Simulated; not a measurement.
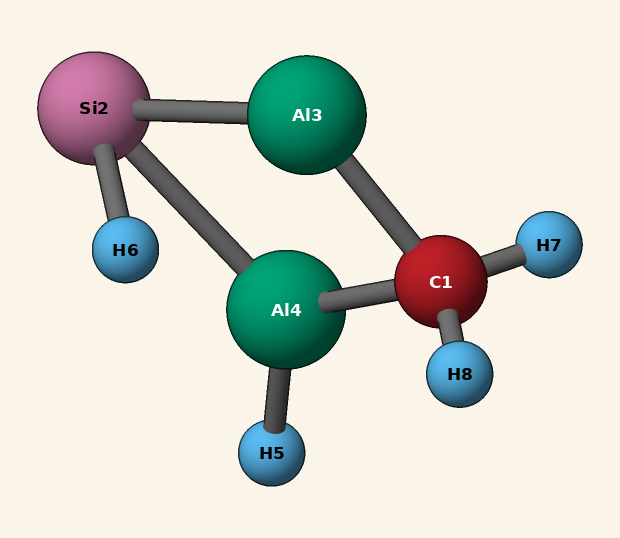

The questions are on Mulliken charges. The geometry was computed by an optimisation with PBE0-D4/def2-TZVP. No frequency run is at hand to confirm it as a minimum. Level of theory: RKS PBE0-D4/def2-TZVP.

### Which atom carries the highest charge (most positive or least negative)?

Al4 (0.31 e).

### And the lowest?

C1 (−0.58 e).

List the Mulliken charges.

| atom | value (e) |
| --- | --- |
| C1 | −0.58 |
| Si2 | −0.21 |
| Al3 | 0.24 |
| Al4 | 0.31 |
| H5 | −0.08 |
| H6 | 0.03 |
| H7 | 0.15 |
| H8 | 0.15 |

Mulliken values depend strongly on the basis set and can even reverse the polarity of a bond.

Time and hardware: the PBE0-D4/def2-TZVP run behind this (8 atoms in its input) took 33 s (wall time) on 2 threads of AMD EPYC 7R13. The host was shared, so the time is rough. The program was a development build.
